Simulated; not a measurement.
**C4H10GeO (SMILES C/C=C/[O][GeH2][CH3]): density, localisation and related maps**

The calculation's input:

```
crystal:
  periodic: [false, false, false]
  atoms:
    - {symbol: C, position_ang: [0.648053, -2.307355, -1.642291]}
    - {symbol: C, position_ang: [0.013237, -1.188819, -0.869210]}
    - {symbol: C, position_ang: [-1.316584, -1.100663, -0.636755]}
    - {symbol: C, position_ang: [-0.569328, 2.489942, -0.693220]}
    - {symbol: Ge, position_ang: [-1.191636, 1.334856, 0.759722]}
    - {symbol: O, position_ang: [-1.996061, -0.149681, 0.049408]}
    - {symbol: H, position_ang: [1.387376, -2.869310, -1.030004]}
    - {symbol: H, position_ang: [1.198932, -1.938263, -2.535377]}
    - {symbol: H, position_ang: [-0.110281, -3.034694, -1.997387]}
    - {symbol: H, position_ang: [0.687477, -0.412085, -0.464406]}
    - {symbol: H, position_ang: [-2.002719, -1.877954, -1.026069]}
    - {symbol: H, position_ang: [-0.039956, 0.873717, 1.697157]}
    - {symbol: H, position_ang: [-2.359527, 1.960147, 1.558483]}
    - {symbol: H, position_ang: [-1.424556, 2.762080, -1.341160]}
    - {symbol: H, position_ang: [-0.125143, 3.415850, -0.276950]}
    - {symbol: H, position_ang: [0.190302, 1.967012, -1.304044]}
basis:
  gaussian:
    orbitals: def2-SVPD
hamiltonian:
  xc: {name: PBE0}
output:
  forces: true
  orbitals: {seedname: orbitals}
```

Launched as:

```sh
dft run input.yaml --threads 4 --pin off --max-ram 7830MiB --events-out events.jsonl --progress --plain --runs-dir runs
```

Geometry: PBE-D3(BJ)/def2-SVP.

The calculation used an electronic-structure code, isolated molecule in a Gaussian basis; Kohn-Sham density functional theory, functional PBE0.

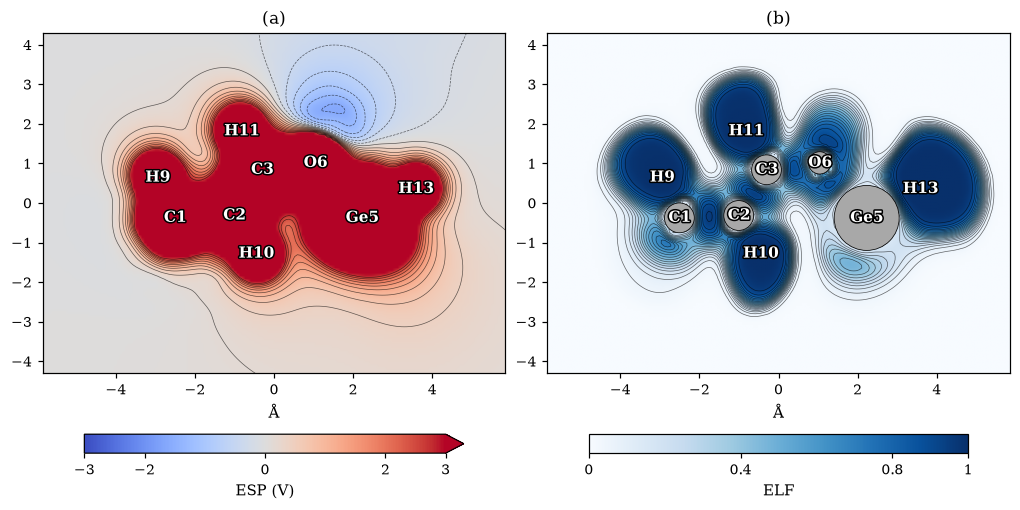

Figure 1. (a) molecular electrostatic potential; (b) electron localisation function on the plane of atoms C2, C1 and H9. Grey discs cover the atomic cores in the ELF map.

> Read the bonding off the picture.

Atoms in the plane: C, Ge, O and H.
C–C (1.35 Å): the ELF peaks at about 0.95 between the atoms (a covalent bond).
C–O (1.36 Å): the ELF peaks at about 0.90 between the atoms; a polar covalent bond.
Ge–O (1.83 Å): the ELF peaks at about 0.85 in the valence shell of O, 0.6 Å from its nucleus, and is about 0.35 at the midpoint.
C–H (1.11 Å): the ELF climbs to about 1 towards the hydrogen, as it does in any bond to H (a covalent bond by its length).
C–C (1.50 Å): the ELF peaks at about 0.95 between the atoms (a covalent bond).
The ELF also peaks beside O6, away from the bonds: lone-pair regions.
In this plane, outside the dense part of the molecule, the potential is most negative (−1.6 V) near O6.

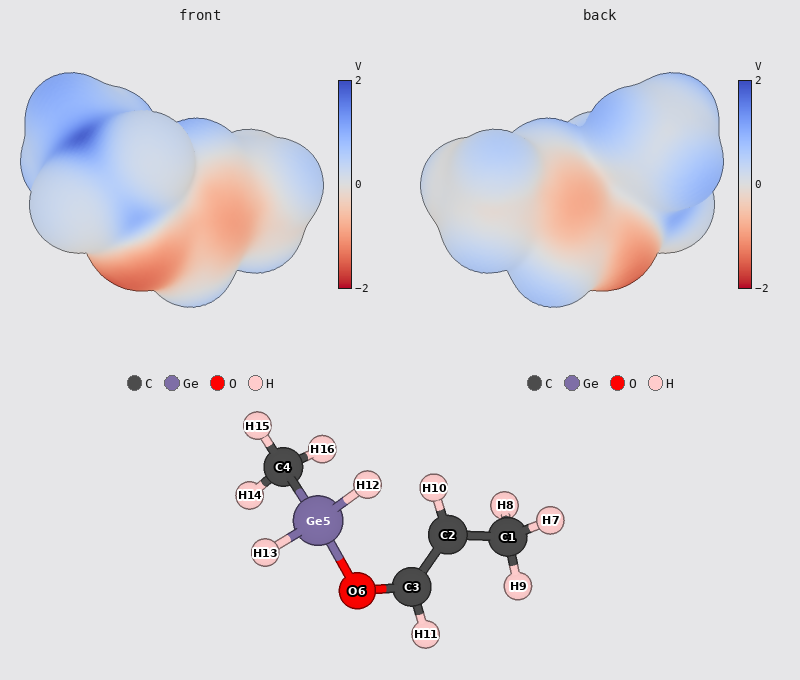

Figure 2. The electrostatic potential painted on the density surface at 0.002 e/bohr³, seen from the front and from behind; the colour scale runs from red (negative) to blue (positive). The bare structure is drawn below in the same view.

> Describe the electrostatic potential map.

The most negative region (about −1.4 V) lies over O6, the most positive (about +1.6 V) over Ge5. O6 is a likely acceptor of a hydrogen bond.

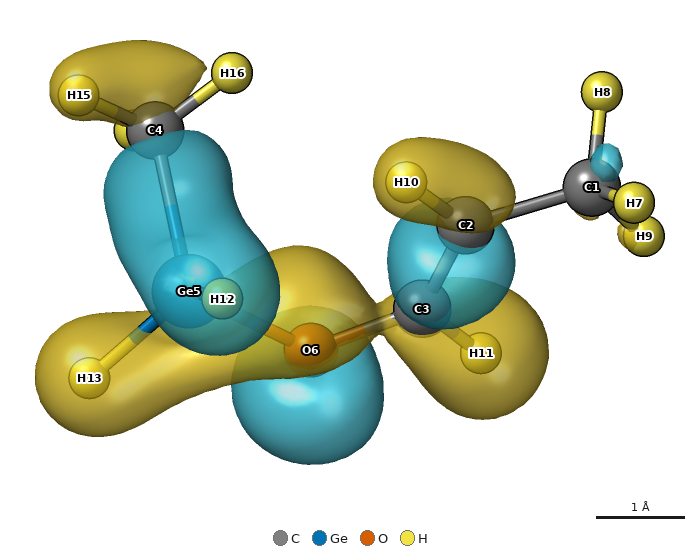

Figure 3. The HOMO−1 at ±0.1 Å⁻³ᐟ² (yellow and cyan are the two phases), seen across its widest extent.

> What is the character of this orbital?

Its weight (Hirshfeld) is mainly on O6 (about 40 %), Ge5 (about 15 %), C3 (about 10 %), C2 (about 5 %), C4 (about 5 %) and H11 (about 5 %). Its energy is −8.70 eV.

The run behind this (16 atoms in its input) took 4.2 s (wall time) on 4 threads of Intel Xeon Platinum 8375C (Ice Lake). The host was shared, and the program was a development build.
